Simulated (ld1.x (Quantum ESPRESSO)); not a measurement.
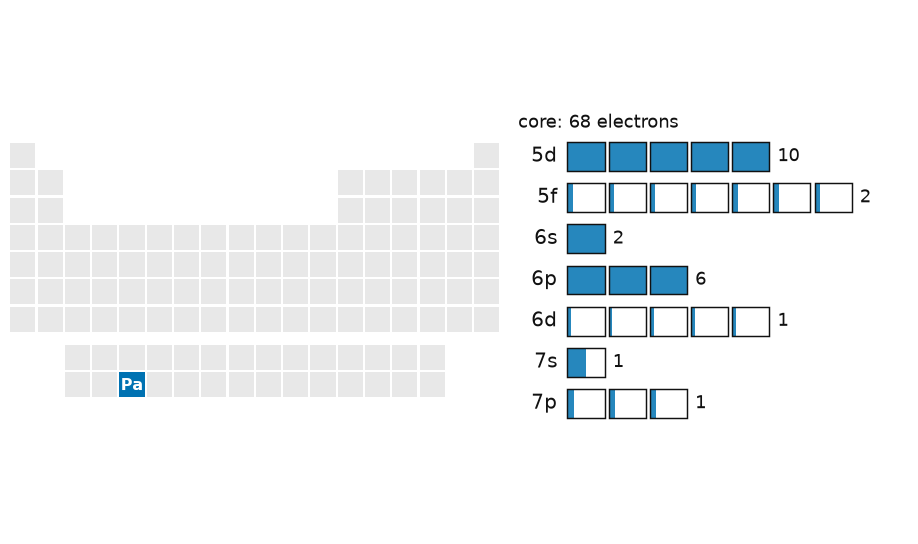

*Left, the place of protactinium in the periodic table; right, the valence shells of the reference configuration: a box for each of the 2l + 1 orbitals, shaded by the share of the shell that is filled, with the electron count at the right. The shells are those of the unaltered input.*

# Pseudopotential generation for Pa

System: protactinium (Pa, Z = 91), core [Xe] 4f14, reference valence 5d10 5f2 6s2 6p6 6d1 7s1 7p1, valence charge 23. (This line and the method describe the unaltered input from which the odd one was made.)
Method: PAW potential, PBE, scalar-relativistic, made with ld1.x (Quantum ESPRESSO) 7.5.

## Input file
```
 &input
   title='Pa', zed=91., rel=1, dft='PBE', iswitch=3, latt=1,
   config='[Rn] 5f2 6d1 7s1 7p1',
   nld=4, rlderiv=2.95, eminld=-9.0, emaxld=5.0, deld=0.04
 /
 &inputp
   pseudotype=3, lpaw=.true., tm=.true., lloc=-1, rcloc=2.50,
   nlcc=.true., new_core_ps=.true., rcore=0.70,
   which_augfun='PSQ', rmatch_augfun_nc=.true.,
   file_pseudopw='Pa.UPF', file_wfcaegen='ae.wfc', file_wfcncgen='nc.wfc', file_beta='beta', file_chi='chi', file_wfcusgen='us.wfc'
 /
8
6S  1  0   2.00   0.00  1.90  1.95  0.0
7S  2  0   1.00   0.00  1.90  1.95  0.0
6P  2  1   6.00   0.00  2.40  2.70  0.0
7P  3  1   1.00   0.00  2.40  2.70  0.0
5D  3  2  10.00   0.00  1.20  1.25  0.0
6D  4  2   1.00   0.00  1.20  1.25  0.0
5F  4  3   2.00   0.00  1.90  2.30  0.0
5F  4  3   0.00   0.70  1.90  2.30  0.0
 &test
   configts(1)='5d10 5f2 6s2 6p6 6d1 7s1 7p1'
 /
```

Command:
```bash
ld1.x < Pa.in > Pa.out
```

## Output
```
     Program LD1 v.7.5

 %%%%%%%%%%%%%%%%%%%%%%%%%%%%%%%%%%%%%%%%%%%%%%%%%%%%%%%%%%%%%%%%%%%%%%%%%%%%%%
     Error in routine ld1_readin (1):
     Latter correction not implemented in PAW
 %%%%%%%%%%%%%%%%%%%%%%%%%%%%%%%%%%%%%%%%%%%%%%%%%%%%%%%%%%%%%%%%%%%%%%%%%%%%%%

     stopping ...
```

## Outcome

| quantity | value |
| --- | --- |
| outcome | refused by the program |
| hardware | 1 CPU thread, shared host |

## Diagnosis

This input holds a deliberate fault: Latter correction switched on. The generator stopped with the message “ld1_readin: Latter correction not implemented in PAW”.

Time and hardware: the run behind this lasted 0.02 s of wall time on one thread (processor not recorded).
